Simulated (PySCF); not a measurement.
# Geometry relaxation, with input and output: C$_{6}$H$_{6}$O$_{4}$Ru

The run: geometry relaxation of C$_{6}$H$_{6}$O$_{4}$Ru (trans-RuMe2(CO)4), SMILES [CH3][Ru]([CH3])(<-[C-]#[O+])(<-[C-]#[O+])(<-[C-]#[O+])<-[C-]#[O+]. Method and program: PBE0-D3(BJ)/def2-SVP geometry optimisation, gas phase (PySCF 2.14.0).

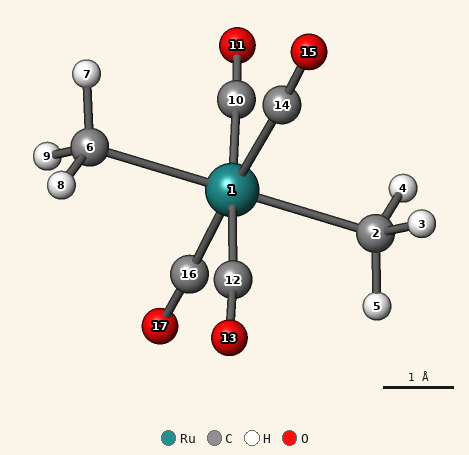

*The input geometry (ball-and-stick view, seen at a tilt; atoms are numbered from 1 in the order of the input). Sticks mark near contacts.*

Bond lengths as drawn: C–H 1.04 to 1.20 Å, C–O 1.10 to 1.24 Å and C–Ru 1.76 to 2.24 Å.

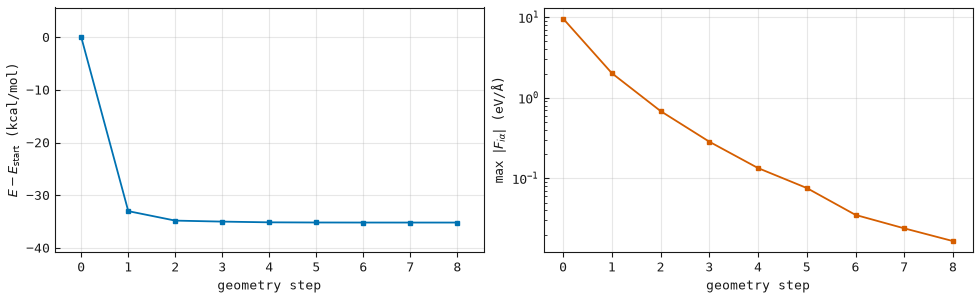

*Progress of the relaxation, step by step (steps are counted from 0).*

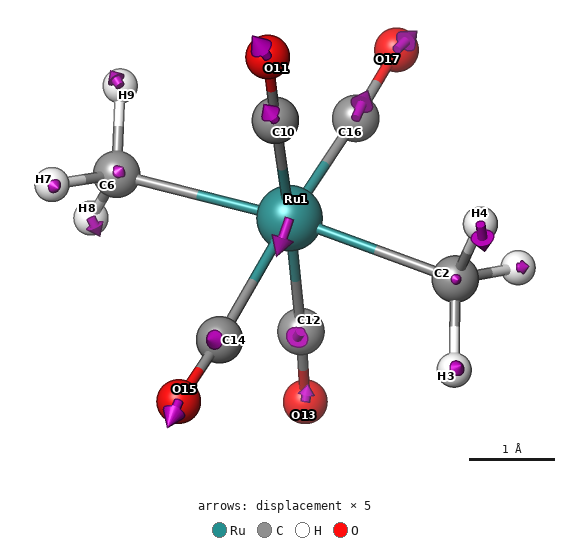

*The starting structure with the displacements as pink arrows, magnified 5 times (ball-and-stick view, seen at a tilt). The two geometries are laid on each other by the best rigid fit.*

The energy falls by 35.2 kcal/mol in 8 geometry steps. Largest force component: 9.6 eV/Å at the start, 0.017 eV/Å at the end. Ru1 moves most after the best rigid fit: 0.099 Å. By element the largest moves are Ru 0.099 Å, C 0.096 Å, H 0.093 Å, O 0.088 Å. Among the contacts that change: Ru1–C16 1.762 → 1.931 Å, Ru1–C10 1.811 → 1.931 Å, C12–O13 1.243 → 1.138 Å, C2–H4 1.196 → 1.098 Å. Among the angles that change: C2–Ru1–C6 174.3° → 179.9°, Ru1–C6–H9 105.2° → 110.8°, C12–Ru1–C14 84.6° → 90.1°. (Atoms are counted from 1 in the order of the input.)

The input that produced these results follows, with the program's output.

The input:
```
{"job": {"xc": "PBE0", "basis": "def2-SVP", "d3": "d3bj", "grid": 1, "maxiter": 30, "shake": 0.03, "kind": "geom"}, "charge": 0, "multiplicity": 1}
Ru     0.062390    -0.074090     0.008760
C     -0.040010    -0.014730     2.206580
H     -0.549040     0.894620     2.583290
H      1.081860    -0.051300     2.619690
H     -0.592940    -0.870550     2.571530
C      0.000280     0.013580    -2.228020
H      0.558290     0.865880    -2.619030
H     -0.951480     0.022130    -2.646160
H      0.510690    -0.866810    -2.558330
C      1.872510    -0.021760     0.009160
O      2.993740    -0.034460     0.001880
C     -1.860730     0.021120     0.032970
O     -3.102550     0.053850    -0.005450
C     -0.023770     1.890470     0.024990
O      0.034620     2.989430     0.020550
C     -0.012850    -1.834740     0.026380
O     -0.009540    -2.983240     0.011470
```

The first line tells a small driver script what to run in PySCF; the rest is the geometry in Å.

Launch command:
```bash
OMP_NUM_THREADS=1 python <driver script> task.json out
```

Log:
```
step   0  E = -627.05822785  max force = 0.186968
step   1  E = -627.11086024  max force = 0.039239
step   2  E = -627.11372562  max force = 0.013286
step   3  E = -627.11402669  max force = 0.005535
step   4  E = -627.11424752  max force = 0.002603
step   5  E = -627.11429505  max force = 0.001473
step   6  E = -627.11430996  max force = 0.000682
step   7  E = -627.11431342  max force = 0.000466
step   8  E = -627.11431497  max force = 0.000323
optimisation converged
```

Trajectory as extended XYZ (Å, eV, eV/Å), 9 frames, from step=0 to step=8:
```
17
Properties=species:S:1:pos:R:3:forces:R:3 step=0 energy=-17063.12349
Ru    0.0624   -0.0741    0.0088   -4.3812   4.8109   0.1893
C    -0.0400   -0.0147    2.2066    2.5977   0.4924   0.7524
H    -0.5490    0.8946    2.5833    0.3088  -0.1842  -0.1109
H     1.0819   -0.0513    2.6197   -2.5228   0.0968  -0.6134
H    -0.5929   -0.8706    2.5715   -0.1195  -0.4963   0.2595
C     0.0003    0.0136   -2.2280    1.9874   0.3388   1.3058
H     0.5583    0.8659   -2.6190    0.1189   0.3011   0.0434
H    -0.9515    0.0221   -2.6462   -2.2664   0.0353  -0.6845
H     0.5107   -0.8668   -2.5583    0.4412  -0.8609  -0.4188
C     1.8725   -0.0218    0.0092    0.4179  -0.6874  -0.2333
O     2.9937   -0.0345    0.0019    2.8517   0.2255   0.0669
C    -1.8607    0.0211    0.0330   -9.6143  -0.3646  -0.6661
O    -3.1025    0.0539   -0.0054    9.0129  -0.0685   0.4205
C    -0.0238    1.8905    0.0250    0.7307  -3.7940  -0.1842
O     0.0346    2.9894    0.0205   -0.1140   4.7213   0.0480
C    -0.0129   -1.8347    0.0264    0.8743  -4.7794  -0.3099
O    -0.0095   -2.9832    0.0115   -0.3233   0.2132   0.1354
17
Properties=species:S:1:pos:R:3:forces:R:3 step=1 energy=-17064.55569
Ru    0.0061   -0.0382    0.0032   -0.2448   0.9008   0.1378
C    -0.0200   -0.0084    2.2333   -0.2095  -0.0512  -0.2771
H    -0.5056    0.8948    2.6251   -0.0387   0.0568  -0.0488
H     0.9962   -0.0426    2.6249    0.2814  -0.0098   0.1317
H    -0.5633   -0.8804    2.6205   -0.0248  -0.0214   0.0089
C    -0.0202    0.0418   -2.2039    0.2708  -0.1783   0.0824
H     0.5354    0.9175   -2.5690   -0.0884   0.0054  -0.0414
H    -1.0415    0.0619   -2.6068    0.0353   0.0192  -0.0406
H     0.4950   -0.8566   -2.5714   -0.0941   0.0336  -0.1461
C     1.9494   -0.0520    0.0178   -0.2955   0.0345  -0.0321
O     3.0893   -0.0575    0.0347   -0.1350  -0.0129   0.0047
C    -1.9515   -0.0158   -0.0364    0.8482  -0.0659   0.1429
O    -3.0853    0.0061   -0.0792   -0.3389  -0.0002  -0.0331
C     0.0144    1.9842   -0.0302    0.1238  -2.0177   0.1887
O     0.0617    3.1111   -0.0505   -0.0448   0.8565  -0.0610
C     0.0098   -1.9598    0.0195   -0.0798  -0.3319  -0.0253
O     0.0016   -3.1067    0.0287    0.0347   0.7825   0.0086
17
Properties=species:S:1:pos:R:3:forces:R:3 step=2 energy=-17064.63367
Ru    0.0061   -0.0334    0.0096    0.0122   0.5831  -0.0774
C    -0.0496    0.0229    2.2212    0.0226  -0.1213  -0.0149
H    -0.5426    0.9362    2.5817   -0.0125  -0.0041   0.0109
H     0.9650   -0.0059    2.6382    0.0300   0.0082   0.0189
H    -0.6025   -0.8426    2.6132    0.0015   0.0288   0.0063
C     0.0025    0.0233   -2.2124    0.1043  -0.1240   0.0641
H     0.5533    0.8989   -2.5839   -0.0550   0.0281   0.0082
H    -1.0180    0.0468   -2.6221    0.0543   0.0193   0.0358
H     0.5099   -0.8732   -2.5965   -0.0573   0.0163  -0.0485
C     1.9380   -0.0394   -0.0231    0.0723  -0.0276   0.0973
O     3.0779   -0.0410   -0.0323   -0.1358  -0.0018  -0.0417
C    -1.9266   -0.0262    0.0052    0.4631   0.0223  -0.0473
O    -3.0608   -0.0130   -0.0197   -0.4553  -0.0158   0.0206
C     0.0373    1.9238    0.0395    0.0027  -0.6832  -0.1146
O     0.0818    3.0566    0.0477   -0.0195   0.3948   0.0464
C     0.0042   -1.9465   -0.0012   -0.0558  -0.2998   0.0500
O    -0.0045   -3.0878   -0.0047    0.0282   0.1768  -0.0143
17
Properties=species:S:1:pos:R:3:forces:R:3 step=3 energy=-17064.64186
Ru    0.0018   -0.0138    0.0083    0.0076   0.0970  -0.0388
C    -0.0317   -0.0084    2.2200    0.0395  -0.0097   0.0419
H    -0.5220    0.8972    2.6038    0.0036  -0.0040  -0.0137
H     0.9881   -0.0449    2.6305   -0.0511   0.0032  -0.0104
H    -0.5829   -0.8797    2.6006    0.0029   0.0116   0.0134
C     0.0042    0.0364   -2.2083    0.0652  -0.0867  -0.0107
H     0.5468    0.9178   -2.5771   -0.0191   0.0111  -0.0102
H    -1.0181    0.0675   -2.6099    0.0149   0.0139   0.0055
H     0.5023   -0.8559   -2.6124   -0.0163  -0.0059   0.0085
C     1.9295   -0.0339    0.0078    0.1212   0.0368  -0.0308
O     3.0684   -0.0441    0.0088   -0.0492  -0.0126   0.0076
C    -1.9258   -0.0042   -0.0140   -0.2846   0.0296   0.0215
O    -3.0653    0.0063   -0.0431    0.1987  -0.0169   0.0066
C     0.0257    1.9111   -0.0156    0.0159   0.1107   0.0968
O     0.0554    3.0481   -0.0309   -0.0175   0.1021  -0.0292
C    -0.0009   -1.9308    0.0370   -0.0453  -0.2454  -0.0878
O    -0.0039   -3.0695    0.0548    0.0136  -0.0348   0.0299
17
Properties=species:S:1:pos:R:3:forces:R:3 step=4 energy=-17064.64787
Ru    0.0029   -0.0135    0.0060   -0.0281   0.1015   0.0049
C    -0.0374    0.0042    2.2203    0.0184  -0.0288   0.0087
H    -0.5283    0.9130    2.5953   -0.0003  -0.0011   0.0007
H     0.9796   -0.0297    2.6349   -0.0068   0.0040  -0.0077
H    -0.5905   -0.8629    2.6068   -0.0047  -0.0018   0.0002
C     0.0138    0.0220   -2.2100    0.0468  -0.0426   0.0063
H     0.5561    0.9016   -2.5836   -0.0080   0.0089  -0.0005
H    -1.0072    0.0527   -2.6133   -0.0065   0.0069  -0.0007
H     0.5105   -0.8734   -2.6083   -0.0067  -0.0067  -0.0017
C     1.9322   -0.0331   -0.0078    0.0224   0.0178   0.0083
O     3.0707   -0.0447   -0.0152   -0.0017  -0.0058  -0.0056
C    -1.9280   -0.0021   -0.0079   -0.1339   0.0119  -0.0069
O    -3.0671    0.0066   -0.0308    0.1207  -0.0086   0.0117
C     0.0243    1.9180    0.0158    0.0246   0.0515  -0.0224
O     0.0488    3.0560    0.0180   -0.0186  -0.0115   0.0132
C    -0.0032   -1.9382    0.0153   -0.0225  -0.0889  -0.0118
O    -0.0056   -3.0770    0.0248    0.0049  -0.0068   0.0032
17
Properties=species:S:1:pos:R:3:forces:R:3 step=5 energy=-17064.64916
Ru    0.0018   -0.0075    0.0055   -0.0124   0.0477  -0.0048
C    -0.0394   -0.0012    2.2201    0.0058  -0.0118   0.0010
H    -0.5300    0.9062    2.5987   -0.0002  -0.0001   0.0021
H     0.9773   -0.0368    2.6344    0.0018  -0.0007  -0.0038
H    -0.5937   -0.8694    2.6027   -0.0001  -0.0013   0.0010
C     0.0222    0.0164   -2.2099    0.0162  -0.0162  -0.0002
H     0.5643    0.8953   -2.5857    0.0015  -0.0005  -0.0011
H    -0.9980    0.0480   -2.6154   -0.0077   0.0007  -0.0008
H     0.5175   -0.8812   -2.6050    0.0002  -0.0029   0.0014
C     1.9318   -0.0246   -0.0134   -0.0089  -0.0073   0.0233
O     3.0701   -0.0365   -0.0256    0.0128   0.0024  -0.0088
C    -1.9298    0.0045   -0.0045    0.0751   0.0071  -0.0079
O    -3.0673    0.0111   -0.0225   -0.0757  -0.0016   0.0072
C     0.0240    1.9251    0.0161   -0.0001   0.0243  -0.0094
O     0.0431    3.0635    0.0217   -0.0074  -0.0440   0.0069
C    -0.0095   -1.9375    0.0158    0.0023  -0.0002  -0.0067
O    -0.0129   -3.0761    0.0273   -0.0032   0.0043   0.0005
17
Properties=species:S:1:pos:R:3:forces:R:3 step=6 energy=-17064.64957
Ru    0.0001   -0.0019    0.0040   -0.0169  -0.0181   0.0118
C    -0.0363   -0.0033    2.2189   -0.0079  -0.0020   0.0015
H    -0.5254    0.9032    2.6015    0.0015  -0.0004   0.0024
H     0.9815   -0.0405    2.6299    0.0025  -0.0024   0.0015
H    -0.5904   -0.8721    2.6007    0.0025  -0.0019  -0.0023
C     0.0275    0.0102   -2.2113   -0.0033   0.0049  -0.0025
H     0.5699    0.8874   -2.5906    0.0077  -0.0045   0.0033
H    -0.9923    0.0417   -2.6183   -0.0022  -0.0039  -0.0009
H     0.5217   -0.8901   -2.6019    0.0036   0.0003   0.0026
C     1.9305   -0.0215   -0.0089   -0.0089   0.0024  -0.0072
O     3.0689   -0.0352   -0.0206    0.0063   0.0019   0.0033
C    -1.9317    0.0129   -0.0079    0.0290  -0.0041   0.0006
O    -3.0698    0.0194   -0.0238   -0.0159   0.0031   0.0025
C     0.0180    1.9290    0.0207    0.0054   0.0209  -0.0231
O     0.0301    3.0675    0.0321   -0.0030  -0.0312   0.0090
C    -0.0133   -1.9346    0.0122    0.0054   0.0351   0.0003
O    -0.0174   -3.0729    0.0235   -0.0057   0.0000  -0.0027
17
Properties=species:S:1:pos:R:3:forces:R:3 step=7 energy=-17064.64966
Ru   -0.0004    0.0006    0.0039   -0.0117  -0.0239  -0.0007
C    -0.0384   -0.0069    2.2193   -0.0029   0.0048  -0.0032
H    -0.5273    0.8985    2.6047    0.0005   0.0008  -0.0005
H     0.9793   -0.0456    2.6306    0.0027  -0.0030   0.0002
H    -0.5928   -0.8768    2.5982    0.0017  -0.0017  -0.0011
C     0.0318    0.0087   -2.2110   -0.0092   0.0050  -0.0056
H     0.5759    0.8848   -2.5905    0.0059  -0.0043   0.0011
H    -0.9872    0.0398   -2.6204    0.0023  -0.0031   0.0017
H     0.5265   -0.8927   -2.5984    0.0026   0.0014   0.0006
C     1.9302   -0.0180   -0.0116   -0.0001  -0.0013   0.0087
O     3.0686   -0.0307   -0.0250   -0.0009   0.0026  -0.0011
C    -1.9317    0.0163   -0.0056   -0.0134  -0.0039  -0.0006
O    -3.0702    0.0232   -0.0186    0.0212   0.0034   0.0021
C     0.0173    1.9308    0.0177   -0.0012   0.0024  -0.0003
O     0.0274    3.0692    0.0297    0.0006  -0.0017   0.0003
C    -0.0156   -1.9318    0.0128    0.0066   0.0232   0.0013
O    -0.0218   -3.0701    0.0245   -0.0048  -0.0006  -0.0028
17
Properties=species:S:1:pos:R:3:forces:R:3 step=8 energy=-17064.64970
Ru   -0.0013    0.0010    0.0037    0.0017  -0.0066  -0.0013
C    -0.0381   -0.0082    2.2187   -0.0005   0.0042  -0.0003
H    -0.5263    0.8971    2.6056    0.0004   0.0005  -0.0008
H     0.9801   -0.0479    2.6290   -0.0016  -0.0019   0.0013
H    -0.5922   -0.8785    2.5968    0.0006  -0.0005   0.0002
C     0.0331    0.0075   -2.2114   -0.0034   0.0007  -0.0017
H     0.5788    0.8825   -2.5910    0.0021  -0.0014   0.0004
H    -0.9853    0.0381   -2.6222    0.0036  -0.0004   0.0012
H     0.5284   -0.8945   -2.5966    0.0008   0.0009  -0.0009
C     1.9294   -0.0160   -0.0078    0.0090  -0.0046  -0.0024
O     3.0678   -0.0271   -0.0190   -0.0069   0.0024   0.0029
C    -1.9320    0.0172   -0.0070    0.0041  -0.0014   0.0035
O    -3.0703    0.0253   -0.0196   -0.0074   0.0023   0.0000
C     0.0166    1.9316    0.0172   -0.0060  -0.0134   0.0025
O     0.0265    3.0698    0.0300    0.0020   0.0166  -0.0018
C    -0.0177   -1.9301    0.0117    0.0038   0.0036  -0.0012
O    -0.0261   -3.0684    0.0221   -0.0023  -0.0009  -0.0017
```

Summary:

| quantity | value |
| --- | --- |
| outcome | converged |
| total energy | −627.114315 hartree |
| dipole moment | 0.00 D |
| point group | Ci |
| hardware | 1 CPU thread, shared host |
| wall time | 5.2 min |
| peak memory | 0.95 GiB |

Notes:

The run takes a singlet; with an open-shell metal another spin state may lie lower.

Hardware used: one thread of Arm Neoverse V1. The machine was shared with other jobs.
